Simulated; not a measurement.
Molecular dynamics, with input and output: SiH₄O₂ (part 2 of 2)

Continued. System: SiH₄O₂. Method: RKS PBE-D4/6-31G. It belongs to a series of runs on one base structure; here: dynamics from the start.

## The program's output, continued
```
md step   121: t =    60.50 fs  T =    92.1 K  F+E_penalty+E_count = -12026.78231819 eV  E_kin = 0.059553 eV  conserved = -12026.74177418 eV  (26 SCF iters)
md step   122: t =    61.00 fs  T =    65.1 K  F+E_penalty+E_count = -12026.76435695 eV  E_kin = 0.042092 eV  conserved = -12026.74143835 eV  (21 SCF iters)
md step   123: t =    61.50 fs  T =    52.3 K  F+E_penalty+E_count = -12026.75578784 eV  E_kin = 0.033795 eV  conserved = -12026.74129069 eV  (24 SCF iters)
md step   124: t =    62.00 fs  T =    57.3 K  F+E_penalty+E_count = -12026.75895934 eV  E_kin = 0.037013 eV  conserved = -12026.74136247 eV  (21 SCF iters)
md step   125: t =    62.50 fs  T =    78.4 K  F+E_penalty+E_count = -12026.77275172 eV  E_kin = 0.050676 eV  conserved = -12026.74164044 eV  (22 SCF iters)
md step   126: t =    63.00 fs  T =   109.1 K  F+E_penalty+E_count = -12026.79279122 eV  E_kin = 0.070499 eV  conserved = -12026.74206459 eV  (26 SCF iters)
md step   127: t =    63.50 fs  T =   139.3 K  F+E_penalty+E_count = -12026.81247310 eV  E_kin = 0.090007 eV  conserved = -12026.74251640 eV  (26 SCF iters)
md step   128: t =    64.00 fs  T =   158.6 K  F+E_penalty+E_count = -12026.82491680 eV  E_kin = 0.102483 eV  conserved = -12026.74282098 eV  (26 SCF iters)
md step   129: t =    64.50 fs  T =   160.4 K  F+E_penalty+E_count = -12026.82572533 eV  E_kin = 0.103678 eV  conserved = -12026.74279775 eV  (27 SCF iters)
md step   130: t =    65.00 fs  T =   146.0 K  F+E_penalty+E_count = -12026.81566730 eV  E_kin = 0.094387 eV  conserved = -12026.74238329 eV  (27 SCF iters)
md step   131: t =    65.50 fs  T =   125.5 K  F+E_penalty+E_count = -12026.80142549 eV  E_kin = 0.081084 eV  conserved = -12026.74175890 eV  (27 SCF iters)
md step   132: t =    66.00 fs  T =   113.0 K  F+E_penalty+E_count = -12026.79266394 eV  E_kin = 0.073046 eV  conserved = -12026.74131454 eV  (28 SCF iters)
md step   133: t =    66.50 fs  T =   118.8 K  F+E_penalty+E_count = -12026.79616998 eV  E_kin = 0.076777 eV  conserved = -12026.74136387 eV  (22 SCF iters)
md step   134: t =    67.00 fs  T =   141.8 K  F+E_penalty+E_count = -12026.81125094 eV  E_kin = 0.091677 eV  conserved = -12026.74185642 eV  (27 SCF iters)
md step   135: t =    67.50 fs  T =   171.2 K  F+E_penalty+E_count = -12026.83043004 eV  E_kin = 0.110658 eV  conserved = -12026.74243151 eV  (27 SCF iters)
md step   136: t =    68.00 fs  T =   193.5 K  F+E_penalty+E_count = -12026.84472510 eV  E_kin = 0.125085 eV  conserved = -12026.74274208 eV  (27 SCF iters)
md step   137: t =    68.50 fs  T =   200.9 K  F+E_penalty+E_count = -12026.84893482 eV  E_kin = 0.129838 eV  conserved = -12026.74268050 eV  (26 SCF iters)
md step   138: t =    69.00 fs  T =   193.8 K  F+E_penalty+E_count = -12026.84352615 eV  E_kin = 0.125241 eV  conserved = -12026.74235330 eV  (26 SCF iters)
md step   139: t =    69.50 fs  T =   179.2 K  F+E_penalty+E_count = -12026.83323623 eV  E_kin = 0.115822 eV  conserved = -12026.74194292 eV  (26 SCF iters)
md step   140: t =    70.00 fs  T =   166.6 K  F+E_penalty+E_count = -12026.82432627 eV  E_kin = 0.107681 eV  conserved = -12026.74160477 eV  (26 SCF iters)
md step   141: t =    70.50 fs  T =   164.1 K  F+E_penalty+E_count = -12026.82209006 eV  E_kin = 0.106030 eV  conserved = -12026.74143421 eV  (21 SCF iters)
md step   142: t =    71.00 fs  T =   175.7 K  F+E_penalty+E_count = -12026.82924064 eV  E_kin = 0.113572 eV  conserved = -12026.74147147 eV  (21 SCF iters)
md step   143: t =    71.50 fs  T =   200.8 K  F+E_penalty+E_count = -12026.84518552 eV  E_kin = 0.129753 eV  conserved = -12026.74171325 eV  (25 SCF iters)
md step   144: t =    72.00 fs  T =   233.3 K  F+E_penalty+E_count = -12026.86606061 eV  E_kin = 0.150783 eV  conserved = -12026.74211324 eV  (26 SCF iters)
md step   145: t =    72.50 fs  T =   263.7 K  F+E_penalty+E_count = -12026.88552031 eV  E_kin = 0.170422 eV  conserved = -12026.74257071 eV  (26 SCF iters)
md step   146: t =    73.00 fs  T =   281.1 K  F+E_penalty+E_count = -12026.89642277 eV  E_kin = 0.181672 eV  conserved = -12026.74292383 eV  (26 SCF iters)
md step   147: t =    73.50 fs  T =   277.5 K  F+E_penalty+E_count = -12026.89343772 eV  E_kin = 0.179352 eV  conserved = -12026.74297910 eV  (26 SCF iters)
md step   148: t =    74.00 fs  T =   252.1 K  F+E_penalty+E_count = -12026.87599960 eV  E_kin = 0.162962 eV  conserved = -12026.74261564 eV  (26 SCF iters)
md step   149: t =    74.50 fs  T =   213.9 K  F+E_penalty+E_count = -12026.84997143 eV  E_kin = 0.138220 eV  conserved = -12026.74193375 eV  (27 SCF iters)
these checks for a lower state are left out or cut short: starts, cluster_reference, orbital_swaps, neighbouring_geometries, increment
466 factors; integrals over basis functions are off by at most 1.7e-4 eV
mean field -12026.73364110 eV, -441.9743092978 hartree, gradient 6.4e-6 eV, S^2 0.000000; 0 other end points of the search recorded, 0 dependent functions left out
the calculation of the forces begins
reference -12026.73367429 eV, -441.9743105174 hartree; 17, 17 occupied and 22, 22 virtual orbitals, 466 factors
466 factors; integrals over basis functions are off by at most 1.7e-4 eV
mean field evaluation 1152: about -12026.6913 eV, gradient 3.5e0 eV
mean field -12026.73364110 eV, -441.9743092978 hartree, gradient 6.4e-6 eV, S^2 0.000000; 1 other end points of the search recorded, 0 dependent functions left out
the calculation of the forces begins
reference -12026.73367429 eV, -441.9743105174 hartree; 17, 17 occupied and 22, 22 virtual orbitals, 466 factors
md step   150: t =    75.00 fs  T =   178.4 K  F+E_penalty+E_count = -12026.82589515 eV  E_kin = 0.115289 eV  conserved = -12026.74129883 eV  (24 SCF iters)
```

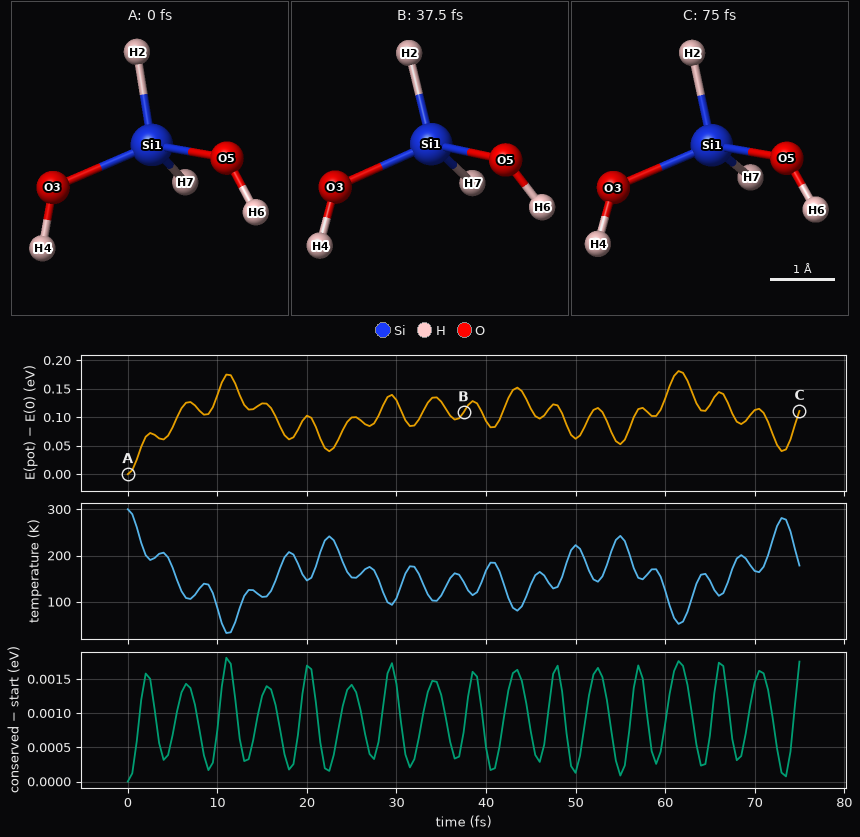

Fig. 1: Frames of the molecular dynamics (ball-and-stick, seen at a tilt) above the curves, on which the letters mark them. The trajectory kept here has 151 frames over 75 fs. The temperature starts at 300 K, ranges from 33 to 300 K and averages 161 K over the second half. The potential energy ends 0.111 eV above its first value. The conserved quantity stays within 0.0018 eV. After an unweighted best fit of the last frame on the first, the root-mean-square displacement is 0.13 Å, and H4 has moved furthest (0.22 Å).

```
Total energy: -12026.82592834 eV, -441.9777007910 hartree
Atom 0 at    -0.077516    -0.139147     0.194769 Å, force    -0.195101    -0.043291    -0.084769 eV/Å
Atom 1 at     0.112680     0.122499     1.656905 Å, force    -0.138046    -0.088803     0.009258 eV/Å
Atom 2 at     1.570308    -0.226278    -0.335850 Å, force    -0.303898    -0.074637     0.692236 eV/Å
Atom 3 at     1.937044    -0.202202    -1.226424 Å, force     0.052447    -0.051585    -0.680183 eV/Å
Atom 4 at    -0.962471     1.255780    -0.382753 Å, force     1.000863    -0.377875     2.037722 eV/Å
Atom 5 at    -1.316795     1.294225    -1.252733 Å, force    -0.881627     0.107090    -2.018693 eV/Å
Atom 6 at    -0.911570    -1.434705    -0.126428 Å, force     0.465361     0.529099     0.044430 eV/Å
Dipole moment:    -0.126704    -0.210510    -0.591750 e Å
```

## Trajectory as extended XYZ (Å, eV, eV/Å), 13 of the 151 frames kept, from step=0 to step=150
```
7
Properties=species:S:1:pos:R:3:forces:R:3 step=0 time_fs=0.0 energy=-12026.93694 temperature=300.0
Si   -0.0760   -0.1303    0.1919    0.0002  -0.0004  -0.0002
H     0.0162    0.0747    1.6695   -0.0001  -0.0002  -0.0001
O     1.5799   -0.2162   -0.3306    0.0003  -0.0008  -0.0015
H     1.8172   -0.5043   -1.2382   -0.0003   0.0007   0.0015
O    -0.9684    1.2501   -0.3741   -0.0005   0.0005  -0.0013
H    -1.3102    1.2991   -1.2927    0.0003  -0.0005   0.0013
H    -0.8021   -1.4055   -0.2288    0.0001   0.0007   0.0002
7
Properties=species:S:1:pos:R:3:forces:R:3 step=12 time_fs=6.0 energy=-12026.82104 temperature=122.8
Si   -0.0950   -0.1382    0.1990    1.2155   0.6215  -0.3981
H    -0.0209    0.1752    1.6690    0.0809  -0.2463  -0.1302
O     1.6019   -0.2150   -0.3389   -0.5268  -0.0438  -0.0823
H     1.8504   -0.4721   -1.2688   -0.3257   0.1297   0.5670
O    -0.9524    1.2505   -0.3782   -1.0313   0.3946  -1.2915
H    -1.4512    1.3733   -1.2577    0.9655  -0.4435   1.3592
H    -0.7319   -1.4171   -0.2345   -0.3782  -0.4121  -0.0241
7
Properties=species:S:1:pos:R:3:forces:R:3 step=25 time_fs=12.5 energy=-12026.79822 temperature=86.9
Si   -0.1007   -0.1402    0.2005    0.8841  -0.3068  -0.9724
H    -0.0298    0.1960    1.6453    0.1310  -0.2534   0.2423
O     1.6095   -0.2119   -0.3396   -1.1224   0.2008   0.9405
H     1.8208   -0.4370   -1.2623    0.0151  -0.1471  -0.4624
O    -0.9427    1.2538   -0.3856    0.4269  -0.1737   0.9420
H    -1.4956    1.3634   -1.1573   -0.4844  -0.0587  -0.9767
H    -0.7631   -1.5111   -0.2315    0.1496   0.7389   0.2868
7
Properties=species:S:1:pos:R:3:forces:R:3 step=38 time_fs=19.0 energy=-12026.85903 temperature=182.7
Si   -0.0929   -0.1438    0.1911    0.9312   0.9862   0.6170
H     0.0093    0.1167    1.6767    0.0478  -0.1465  -0.2388
O     1.5932   -0.2065   -0.3281   -0.6416  -0.0119   0.2548
H     1.7592   -0.4182   -1.2696    0.1790  -0.0565  -0.2456
O    -0.9366    1.2571   -0.3879    0.6154  -0.1534   0.9988
H    -1.5128    1.2852   -1.1474   -0.6952  -0.0148  -1.0981
H    -0.7792   -1.4094   -0.1471   -0.4366  -0.6031  -0.2880
7
Properties=species:S:1:pos:R:3:forces:R:3 step=50 time_fs=25.0 energy=-12026.83722 temperature=152.6
Si   -0.0760   -0.1395    0.1872   -0.7154  -0.3534   0.5199
H     0.0650   -0.0028    1.6601   -0.0173   0.1486   0.2068
O     1.5657   -0.2028   -0.3166    0.4883  -0.3479  -1.1606
H     1.7414   -0.4021   -1.2810    0.1015   0.1662   0.6679
O    -0.9328    1.2601   -0.3873   -1.1787  -0.0828  -1.4844
H    -1.5355    1.1734   -1.2151    1.0568   0.1583   1.3986
H    -0.8912   -1.4212   -0.1365    0.2648   0.3110  -0.1483
7
Properties=species:S:1:pos:R:3:forces:R:3 step=62 time_fs=31.0 energy=-12026.84236 temperature=161.2
Si   -0.0661   -0.1367    0.1910   -1.2320  -0.3258   0.8164
H     0.1117   -0.0809    1.6822   -0.1470   0.2193  -0.0870
O     1.5450   -0.2042   -0.3184    0.8199  -0.1561  -0.1352
H     1.7929   -0.3659   -1.2419    0.2642  -0.0385  -0.4816
O    -0.9363    1.2613   -0.3950    0.4305  -0.0885   0.5576
H    -1.4762    1.0919   -1.1823   -0.5086   0.1117  -0.5950
H    -0.9402   -1.3709   -0.1843    0.3730   0.2779  -0.0751
7
Properties=species:S:1:pos:R:3:forces:R:3 step=75 time_fs=37.5 energy=-12026.82841 temperature=143.4
Si   -0.0699   -0.1366    0.2052   -0.0618   0.5835   0.0557
H     0.1101   -0.0840    1.6890   -0.1482   0.1584   0.0093
O     1.5446   -0.2109   -0.3321    0.5065  -0.0772   0.3916
H     1.8909   -0.3160   -1.2285   -0.0012  -0.0169  -0.4604
O    -0.9386    1.2593   -0.4017    0.7929   0.0932   1.2030
H    -1.4674    1.0774   -1.1801   -0.8015  -0.0221  -1.0519
H    -0.8949   -1.2700   -0.2792   -0.2867  -0.7189  -0.1473
7
Properties=species:S:1:pos:R:3:forces:R:3 step=88 time_fs=44.0 energy=-12026.79099 temperature=90.3
Si   -0.0775   -0.1323    0.2185   -0.1098  -0.6263  -1.4541
H     0.0533   -0.0245    1.7011   -0.0337   0.0143   0.0411
O     1.5605   -0.2208   -0.3447    0.3014  -0.0064   0.0172
H     1.9376   -0.2540   -1.2588   -0.5831   0.0266   0.5193
O    -0.9373    1.2565   -0.4011   -0.9524  -0.0408  -1.0336
H    -1.5210    1.1183   -1.2311    0.9715   0.2015   1.3286
H    -0.8922   -1.3509   -0.3884    0.4062   0.4311   0.5815
7
Properties=species:S:1:pos:R:3:forces:R:3 step=100 time_fs=50.0 energy=-12026.87476 temperature=222.5
Si   -0.0848   -0.1330    0.2152    0.7209   0.3233  -0.5737
H    -0.0135    0.0372    1.7153    0.0804  -0.0983  -0.2789
O     1.5775   -0.2299   -0.3459   -0.3104   0.1198   0.5217
H     1.8597   -0.1916   -1.2840   -0.2150  -0.0150   0.0437
O    -0.9397    1.2543   -0.3998   -0.0231   0.0861   0.2409
H    -1.5067    1.1878   -1.1958    0.0295  -0.0291  -0.0682
H    -0.7923   -1.3418   -0.3254   -0.2823  -0.3868   0.1145
7
Properties=species:S:1:pos:R:3:forces:R:3 step=112 time_fs=56.0 energy=-12026.85792 temperature=204.0
Si   -0.0845   -0.1315    0.2037    0.3204  -0.0857  -0.2440
H    -0.0539    0.0732    1.6692    0.1757  -0.0180   0.3064
O     1.5878   -0.2363   -0.3365   -0.5693   0.1930   0.5427
H     1.7214   -0.1385   -1.2966    0.2980  -0.0332  -0.4784
O    -0.9428    1.2544   -0.3937    0.7875  -0.0538   1.2233
H    -1.4793    1.2409   -1.1778   -0.8160  -0.0139  -1.3073
H    -0.7622   -1.4280   -0.2081   -0.1964   0.0117  -0.0427
7
Properties=species:S:1:pos:R:3:forces:R:3 step=125 time_fs=62.5 energy=-12026.77275 temperature=78.4
Si   -0.0803   -0.1320    0.1895   -0.4029  -0.7860   1.0016
H    -0.0347    0.1007    1.6844    0.1210  -0.0522  -0.2392
O     1.5885   -0.2379   -0.3242   -0.2951   0.3222  -1.0310
H     1.6486   -0.1089   -1.3180    0.4638  -0.2059   0.5883
O    -0.9456    1.2552   -0.3829   -0.9597   0.1793  -1.5107
H    -1.4766    1.2872   -1.2526    0.8885  -0.1623   1.3107
H    -0.7955   -1.5059   -0.0973    0.1843   0.7049  -0.1198
7
Properties=species:S:1:pos:R:3:forces:R:3 step=138 time_fs=69.0 energy=-12026.84353 temperature=193.8
Si   -0.0797   -0.1395    0.1876    0.3144   0.9055   0.6875
H     0.0340    0.1119    1.6493    0.0456   0.0253   0.2033
O     1.5800   -0.2330   -0.3249   -0.0207   0.1050  -0.6654
H     1.7660   -0.1363   -1.2939    0.1398  -0.1353   0.3282
O    -0.9538    1.2563   -0.3802   -0.4237   0.0122  -0.8824
H    -1.4049    1.3060   -1.2731    0.4331  -0.1408   0.7747
H    -0.8038   -1.3954   -0.0460   -0.4885  -0.7718  -0.4459
7
Properties=species:S:1:pos:R:3:forces:R:3 step=150 time_fs=75.0 energy=-12026.82589 temperature=178.4
Si   -0.0775   -0.1391    0.1948   -0.1951  -0.0433  -0.0848
H     0.1127    0.1225    1.6569   -0.1380  -0.0888   0.0093
O     1.5703   -0.2263   -0.3358   -0.3039  -0.0746   0.6922
H     1.9370   -0.2022   -1.2264    0.0524  -0.0516  -0.6802
O    -0.9625    1.2558   -0.3828    1.0009  -0.3779   2.0377
H    -1.3168    1.2942   -1.2527   -0.8816   0.1071  -2.0187
H    -0.9116   -1.4347   -0.1264    0.4654   0.5291   0.0444
```

The run was set up as follows.

## Input
```yaml
crystal:
  periodic: [false, false, false]
  atoms:
    - { symbol: Si, position_ang: [-0.075996, -0.130287, 0.191883] }
    - { symbol: H, position_ang: [0.01624, 0.074661, 1.66948] }
    - { symbol: O, position_ang: [1.579913, -0.216204, -0.330554] }
    - { symbol: H, position_ang: [1.817229, -0.50432, -1.238166] }
    - { symbol: O, position_ang: [-0.968435, 1.250055, -0.374069] }
    - { symbol: H, position_ang: [-1.310173, 1.299083, -1.292687] }
    - { symbol: H, position_ang: [-0.802077, -1.405488, -0.228788] }
basis:
  gaussian: { orbitals: "6-31G" }
hamiltonian:
  xc: pbe
  dispersion: d4
md:
  timestep: 0.5
  n_steps: 150
  ensemble: nvt_nose_hoover
  temperature: 300.0
  initial_velocities: maxwell_boltzmann
  seed: 431601
```

Launch command:
```bash
dft run input.yaml --threads 1 --pin off --max-ram 2048MiB --backend cpu --events-out ev --progress --plain --runs-dir out
```

## Key numbers

```csv
quantity,value
outcome,finished
mean temperature over the second half,161 K
trajectory,"150 steps, 75 fs"
ensemble,nvt_nose_hoover
temperature in the input,300.0 K
time step,0.5 fs
potential energy (last step),−12026.8259 eV
mean-field energy (last step),−12026.7337 eV
largest force (length of the vector) (last step),2.301 eV/Å
hardware,"1 thread of Arm Neoverse V2, 24 GiB of memory available, shared host"
wall time,2.6 min
peak memory,0.084 GiB
```

So short a trajectory is not equilibrated. The mean temperature stays far from the 300 K of the thermostat over the second half: the run isn't equilibrated.
